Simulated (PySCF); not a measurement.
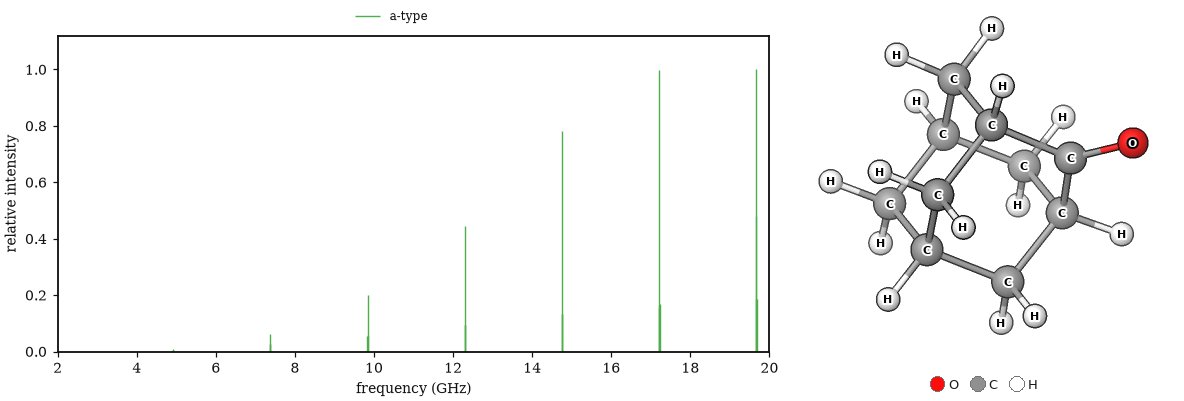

C₁₀H₁₄O, SMILES O=C1[C@H]2C[C@@H]3C[C@@H](C[C@H]1C3)C2. Simulated rotational absorption lines between 2 and 20 GHz at 3 K: rigid rotor with the equilibrium constants and dipole of one optimised conformer (PBE0-D3(BJ)/def2-SVP, PySCF 2.14.0), commonest isotopes; no centrifugal distortion, hyperfine structure, internal rotation or nuclear-spin weights; lines within 1 MHz of each other are summed. Lines of different type are drawn apart.

Q: What are the rotational constants, and what kind of rotor is it?

A: Rotational constants A, B, C = 1.701, 1.231, 1.228 GHz; Ray's κ = −0.99, a near-prolate asymmetric top.

Q: Which dipole components drive the lines?

A:
|μa|, |μb|, |μc| = 3.18, 0.00, 0.00 D; a-type lines carry 100 % of the intensity in this range.

Note: coarse grid, loose stop and no frequency check, small forces are noise and the end may be a saddle.

Run time: the PBE0-D3(BJ)/def2-SVP geometry optimisation behind this (25 atoms in its input) took 5.3 min of wall time on one thread (processor not recorded).
